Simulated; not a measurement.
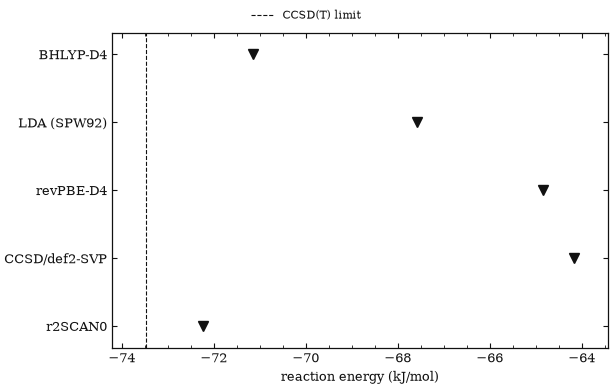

Electronic reaction energy of CH₆F₂Si₂ (FC[SiH2][SiH2]F) + H₂S₂ (SS) → SiH₃S₂F (F[SiH2]SS) + CH₅FSi (FC[SiH3]) (SMILES in brackets) at several levels (functionals in def2-TZVPP unless a basis is named), isolated molecules at PBE0-D4 triple-zeta geometries, minima by their frequencies, no zero-point or thermal terms. The line is frozen-core CCSD(T) at the basis limit (MP2 extrapolated from triple and quadruple zeta, plus CCSD(T) less MP2 in a smaller set). No dispersion term is added to r2SCAN0. The distance of CCSD/def2-SVP to the limit includes basis error.

What range do the values span, the line included?

From −73.5 kJ/mol (CCSD(T) limit) to −64.2 kJ/mol (CCSD/def2-SVP).

Give the values.

| level | kJ/mol | less CCSD(T) limit |
| --- | --- | --- |
| BHLYP-D4 | −71.2 | 2.3 |
| LDA (SPW92) | −67.6 | 5.9 |
| revPBE-D4 | −64.8 | 8.6 |
| CCSD/def2-SVP | −64.2 | 9.3 |
| r2SCAN0 | −72.2 | 1.2 |
| CCSD(T) limit | −73.5 | 0.0 |

Known limits of this run: one conformer of each flexible molecule.
